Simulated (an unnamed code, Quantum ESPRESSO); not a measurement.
# Band line-up of the CuI/InP(110) superlattice, 5 + 5 layers, a = 5.9 Å, part 2 of 8

How do the band edges meet in the CuI/InP(110) superlattice, 5 + 5 layers, a = 5.9 Å?

Quantum ESPRESSO 7.5; plane-wave DFT, LDA, GBRV ultrasoft pseudopotentials; cross-check by the unnamed code with PAW datasets.

So far: Set-up; The superlattice in the unnamed code, atoms held.

## 3. SCF with pw.x of bulk CuI

Each bulk is run alone at the common lattice constant, to place its band edges against its own mean potential.

Level of this step: plane-wave DFT, LDA, GBRV ultrasoft pseudopotentials (Quantum ESPRESSO 7.5).

System of this step: CuI, zinc blende at a = 5.9 Å. It takes space group F-43m (No. 216, cubic). Conventional cell: a = 5.900 Å, b = 5.900 Å, c = 5.900 Å, α = 90.00°, β = 90.00°, γ = 90.00°. Cu has 4 I at 2.55 Å nearest. I has 4 Cu at 2.55 Å nearest. Farther neighbours and most contacts between anions are not listed.

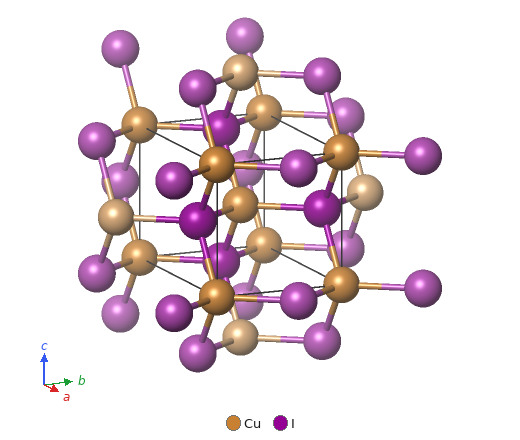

The cell of this step (copper orange, iodine purple). Some periodic images of atoms are drawn too.

The input, a.in:

```
&control
  prefix = 'a'
  outdir = './out'
  pseudo_dir = './pseudo'
  calculation = 'scf'
  tprnfor = .true.
/
&system
  ibrav = 0
  nat = 4
  ntyp = 2
  ecutwfc = 40
  ecutrho = 200
  occupations = 'smearing'
  smearing = 'fd'
  degauss = 0.002
/
&electrons
  conv_thr = 1e-07
  mixing_beta = 0.5
  electron_maxstep = 120
/
ATOMIC_SPECIES
  Cu  63.5460  cu_lda_v1.2.uspp.F.UPF
  I   126.9045  i_lda_v1.uspp.F.UPF
CELL_PARAMETERS angstrom
  5.90000000000000 0.00000000000000 0.00000000000000
  0.00000000000000 4.17193000900063 0.00000000000000
  0.00000000000000 0.00000000000000 4.17193000900063
ATOMIC_POSITIONS crystal
  Cu  0.000000000000 0.000000000000 0.000000000000
  I   0.250000000000 0.500000000000 0.000000000000
  Cu  0.500000000000 0.500000000000 0.500000000000
  I   0.750000000000 0.000000000000 0.500000000000
K_POINTS automatic
  6 8 8 0 0 0
```

On the command line:

```bash
> OMP_NUM_THREADS=1 mpirun -n 4 pw.x -nk 4 -in a.in > a.out
```

What it wrote:

```text
Program PWSCF v.7.5 starts
[citation notice left out]

     Parallel version (MPI & OpenMP), running on       4 processor cores
     Number of MPI processes:                 4
     Threads/MPI process:                     1

     MPI processes distributed on     1 nodes
[...]
Current dimensions of program PWSCF are:
     Max number of different atomic species (ntypx) = 10
     Max number of k-points (npk) =  40000
     Max angular momentum in pseudopotentials (lmaxx) =  4
     Found identity + ( -0.5000 -0.5000 -0.5000) symmetry
     This is a supercell, fractional translations are disabled
     Message from routine setup:
     using ibrav=0 with symmetry is DISCOURAGED, use correct ibrav instead

     K-points division:     npool     =       4
     Subspace diagonalization in iterative solution of the eigenvalue problem:
     a serial algorithm will be used

     G-vector sticks info
     --------------------
     sticks:   dense  smooth     PW     G-vecs:    dense   smooth      PW
     Sum        1401    1119    337                33119    23613    3953

     Using Slab Decomposition

     bravais-lattice index     =            0
     lattice parameter (alat)  =      11.1494  a.u.
     unit-cell volume          =     692.9831 (a.u.)^3
     number of atoms/cell      =            4
     number of atomic types    =            2
     number of electrons       =        52.00
     number of Kohn-Sham states=           31
     kinetic-energy cutoff     =      40.0000  Ry
     charge density cutoff     =     200.0000  Ry
     scf convergence threshold =      1.0E-07
     mixing beta               =       0.5000
     number of iterations used =            8  plain     mixing
     Exchange-correlation= SLA  PZ   NOGX NOGC
                           (   1   1   0   0   0   0   0)

     celldm(1)=  11.149384  celldm(2)=   0.000000  celldm(3)=   0.000000
     celldm(4)=   0.000000  celldm(5)=   0.000000  celldm(6)=   0.000000

     crystal axes: (cart. coord. in units of alat)
               a(1) = (   1.000000   0.000000   0.000000 )
               a(2) = (   0.000000   0.707107   0.000000 )
               a(3) = (   0.000000   0.000000   0.707107 )

     reciprocal axes: (cart. coord. in units 2 pi/alat)
               b(1) = (  1.000000  0.000000  0.000000 )
               b(2) = (  0.000000  1.414214  0.000000 )
               b(3) = (  0.000000  0.000000  1.414214 )

     PseudoPot. # 1 for Cu read from file:
     ./pseudo/cu_lda_v1.2.uspp.F.UPF
     Pseudo is Ultrasoft + core correction, Zval = 19.0
     Generated by new atomic code, or converted to UPF format
     Using radial grid of  867 points,  6 beta functions with:
                l(1) =   0
                l(2) =   0
                l(3) =   1
                l(4) =   1
                l(5) =   2
                l(6) =   2
     Q(r) pseudized with  8 coefficients,  rinner =    1.150   1.150   1.150
                                                       1.150   1.150

     PseudoPot. # 2 for I  read from file:
     ./pseudo/i_lda_v1.uspp.F.UPF
     Pseudo is Ultrasoft + core correction, Zval =  7.0
     Generated by new atomic code, or converted to UPF format
     Using radial grid of  893 points,  6 beta functions with:
                l(1) =   0
                l(2) =   0
                l(3) =   1
                l(4) =   1
                l(5) =   2
                l(6) =   2
     Q(r) pseudized with  8 coefficients,  rinner =    1.500   1.500   1.500
                                                       1.500   1.500

     atomic species   valence    mass     pseudopotential
     Cu               19.00    63.54600     Cu( 1.00)
     I                 7.00   126.90450     I ( 1.00)

      8 Sym. Ops. (no inversion) found

   Cartesian axes

     site n.     atom                  positions (alat units)
         1        Cu     tau(   1) = (   0.0000000   0.0000000   0.0000000  )
         2        I      tau(   2) = (   0.2500000   0.3535534   0.0000000  )
         3        Cu     tau(   3) = (   0.5000000   0.3535534   0.3535534  )
         4        I      tau(   4) = (   0.7500000   0.0000000   0.3535534  )

     number of k points=    60  Fermi-Dirac smearing, width (Ry)=  0.0020
                       cart. coord. in units 2pi/alat
        k(    1) = (   0.0000000   0.0000000   0.0000000), wk =   0.0052083
        k(    2) = (   0.0000000   0.0000000   0.1767767), wk =   0.0208333
        k(    3) = (   0.0000000   0.0000000   0.3535534), wk =   0.0208333
        k(    4) = (   0.0000000   0.0000000   0.5303301), wk =   0.0208333
        k(    5) = (   0.0000000   0.0000000  -0.7071068), wk =   0.0104167
        k(    6) = (   0.0000000   0.1767767   0.1767767), wk =   0.0208333
        k(    7) = (   0.0000000   0.1767767   0.3535534), wk =   0.0416667
        k(    8) = (   0.0000000   0.1767767   0.5303301), wk =   0.0416667
        k(    9) = (   0.0000000   0.1767767  -0.7071068), wk =   0.0208333
        k(   10) = (   0.0000000   0.3535534   0.3535534), wk =   0.0208333
[...]
k(   60) = (  -0.5000000  -0.7071068  -0.7071068), wk =   0.0052083

     Dense  grid:    33119 G-vectors     FFT dimensions: (  54,  36,  36)

     Smooth grid:    23613 G-vectors     FFT dimensions: (  45,  32,  32)

     Check: negative core charge=   -0.000003

     Initial potential from superposition of free atoms

     starting charge      49.9998, renormalised to      52.0000
     Starting wfcs are   34 randomized atomic wfcs

     Self-consistent Calculation

     iteration #  1     ecut=    40.00 Ry     beta= 0.50
     Davidson diagonalization with overlap
     ethr =  1.00E-02,  avg # of iterations =  4.0

     total energy              =    -935.01087665 Ry
     estimated scf accuracy    <       2.83583077 Ry

     iteration #  2     ecut=    40.00 Ry     beta= 0.50
[...]
total energy              =    -936.02093189 Ry
     estimated scf accuracy    <       4.72681752 Ry

     iteration #  3     ecut=    40.00 Ry     beta= 0.50
[...]
total energy              =    -936.34414718 Ry
     estimated scf accuracy    <       0.42579504 Ry

     iteration #  4     ecut=    40.00 Ry     beta= 0.50
[...]
total energy              =    -936.44162414 Ry
     estimated scf accuracy    <       0.26043760 Ry

     iteration #  5     ecut=    40.00 Ry     beta= 0.50
[...]
total energy              =    -936.52416953 Ry
     estimated scf accuracy    <       0.04865605 Ry

     iteration #  6     ecut=    40.00 Ry     beta= 0.50
[...]
total energy              =    -936.51791903 Ry
     estimated scf accuracy    <       0.05691063 Ry

     iteration #  7     ecut=    40.00 Ry     beta= 0.50
[...]
total energy              =    -936.51613908 Ry
     estimated scf accuracy    <       0.02657652 Ry

     iteration #  8     ecut=    40.00 Ry     beta= 0.50
[...]
total energy              =    -936.51424835 Ry
     estimated scf accuracy    <       0.01184113 Ry

     iteration #  9     ecut=    40.00 Ry     beta= 0.50
[...]
total energy              =    -936.51449630 Ry
     estimated scf accuracy    <       0.00204276 Ry

     iteration # 10     ecut=    40.00 Ry     beta= 0.50
[...]
total energy              =    -936.51497856 Ry
     estimated scf accuracy    <       0.00001411 Ry

     iteration # 11     ecut=    40.00 Ry     beta= 0.50
[...]
total energy              =    -936.51500424 Ry
     estimated scf accuracy    <       0.00001326 Ry

     iteration # 12     ecut=    40.00 Ry     beta= 0.50
[...]
total energy              =    -936.51498646 Ry
     estimated scf accuracy    <       0.00009359 Ry

     iteration # 13     ecut=    40.00 Ry     beta= 0.50
[...]
total energy              =    -936.51498929 Ry
     estimated scf accuracy    <       0.00000792 Ry

     iteration # 14     ecut=    40.00 Ry     beta= 0.50
[...]
total energy              =    -936.51499079 Ry
     estimated scf accuracy    <       0.00002747 Ry

     iteration # 15     ecut=    40.00 Ry     beta= 0.50
[...]
total energy              =    -936.51499181 Ry
     estimated scf accuracy    <       0.00000395 Ry

     iteration # 16     ecut=    40.00 Ry     beta= 0.50
[...]
total energy              =    -936.51499206 Ry
     estimated scf accuracy    <       0.00000045 Ry

     iteration # 17     ecut=    40.00 Ry     beta= 0.50
[...]
total energy              =    -936.51499232 Ry
     estimated scf accuracy    <       0.00000034 Ry

     iteration # 18     ecut=    40.00 Ry     beta= 0.50
[...]
total energy              =    -936.51499227 Ry
     estimated scf accuracy    <       0.00000018 Ry

     iteration # 19     ecut=    40.00 Ry     beta= 0.50
[...]
End of self-consistent calculation

          k = 0.0000 0.0000 0.0000 (  2935 PWs)   bands (ev):

  -103.7465-103.7465 -61.6213 -61.6211 -61.6211 -61.6210 -61.6210 -61.6209
    -7.2673  -6.3557   1.1576   3.1722   3.1722   3.2070   3.2070   3.2070
     4.9295   4.9792   4.9793   5.0511   5.0779   5.4051   5.4051   7.2547
     7.2547   7.2547   8.4043   9.6931  10.0271  12.0179  12.0179

          k = 0.0000 0.0000 0.1768 (  2936 PWs)   bands (ev):

  -103.7465-103.7465 -61.6213 -61.6211 -61.6211 -61.6210 -61.6210 -61.6210
    -7.2083  -6.3557   1.2542   2.9219   3.0143   3.1858   3.1995   3.2201
     4.8911   4.9669   4.9803   5.0367   5.0527   5.4137   5.4910   6.7127
     7.0389   7.2064   9.0275   9.9028  10.5451  11.8416  12.1223

          k = 0.0000 0.0000 0.3536 (  2944 PWs)   bands (ev):

  -103.7465-103.7465 -61.6213 -61.6211 -61.6211 -61.6211 -61.6210 -61.6210
    -7.0458  -6.3727   1.5086   2.4250   2.5391   3.1456   3.2200   3.2506
     4.8215   4.9405   4.9880   5.0060   5.1398   5.3834   5.7162   6.0738
     6.4927   7.0508   9.8529  10.1752  11.7923  11.9451  12.4177

          k = 0.0000 0.0000 0.5303 (  2980 PWs)   bands (ev):

  -103.7465-103.7465 -61.6213 -61.6212 -61.6211 -61.6211 -61.6211 -61.6210
    -6.8226  -6.4462   1.6912   2.0334   2.2635   2.9672   3.2581   3.2772
     4.8602   4.9227   4.9611   5.0061   5.3063   5.3252   5.6121   5.9128
     6.0414   6.7785  10.4864  10.5296  12.2009  12.6782  12.7590

          k = 0.0000 0.0000-0.7071 (  2956 PWs)   bands (ev):

  -103.7465-103.7465 -61.6213 -61.6212 -61.6211 -61.6211 -61.6210 -61.6210
    -6.6028  -6.6028   1.7332   1.7332   2.6204   2.6204   3.2811   3.2811
     4.9298   4.9298   4.9776   4.9776   5.3330   5.3330   5.5395   5.5395
     6.4190   6.4190  10.7577  10.7577  12.4743  12.4744  13.1152

          k = 0.0000 0.1768 0.1768 (  2949 PWs)   bands (ev):

  -103.7465-103.7465 -61.6213 -61.6211 -61.6211 -61.6210 -61.6210 -61.6210
    -7.1507  -6.3531   1.3480   2.7860   2.8688   3.1198   3.1982   3.1983
     4.9139   4.9413   4.9528   4.9936   5.0735   5.3328   5.5801   6.5761
     6.8736   6.8736   9.5424  10.4438  10.7362  11.2972  12.6614

[...]
the Fermi energy is     7.8915 ev

!    total energy              =    -936.51499228 Ry
     estimated scf accuracy    <       0.00000001 Ry
     smearing contrib. (-TS)   =      -0.00000000 Ry
     internal energy E=F+TS    =    -936.51499228 Ry

     The total energy is F=E-TS. E is the sum of the following terms:
     one-electron contribution =    -817.18036606 Ry
     hartree contribution      =     427.74993118 Ry
     xc contribution           =    -171.61836247 Ry
     ewald contribution        =    -375.46619493 Ry

     convergence has been achieved in  19 iterations

     Forces acting on atoms (cartesian axes, Ry/au):

     atom    1 type  1   force =     0.00000000    0.00000000    0.00000000
     atom    2 type  2   force =    -0.00000020    0.00000000    0.00000000
     atom    3 type  1   force =     0.00000000    0.00000000    0.00000000
     atom    4 type  2   force =     0.00000020    0.00000000    0.00000000

     Total force =     0.000000     Total SCF correction =     0.000002
     SCF correction compared to forces is large: reduce conv_thr to get better values

[...]
=------------------------------------------------------------------------------=
   JOB DONE.
=------------------------------------------------------------------------------=
```

Numbers from this step:

- free energy: -12741.9356 eV
- Fermi energy: 7.891 eV

The run needed 19 iterations to bring the estimated error under 1e-07 Ry.

(Part 2 of 8 ends here.)

[Logs are printed without paths, hosts, clocks, repeated set-up lines and the standing remarks that a program may print on its own settings, such as how far it seeks lower states.]

[Hosts, paths, dates, database ids (printed as entryN), source tags and the programs' standing remarks are cut or masked in the printed files.]

[Maps of the electrostatic potential energy from the unnamed code leave out the sawtooth potential of an applied field or a dipole correction, so their vacuum need not be flat; planar profiles and work functions include it.]
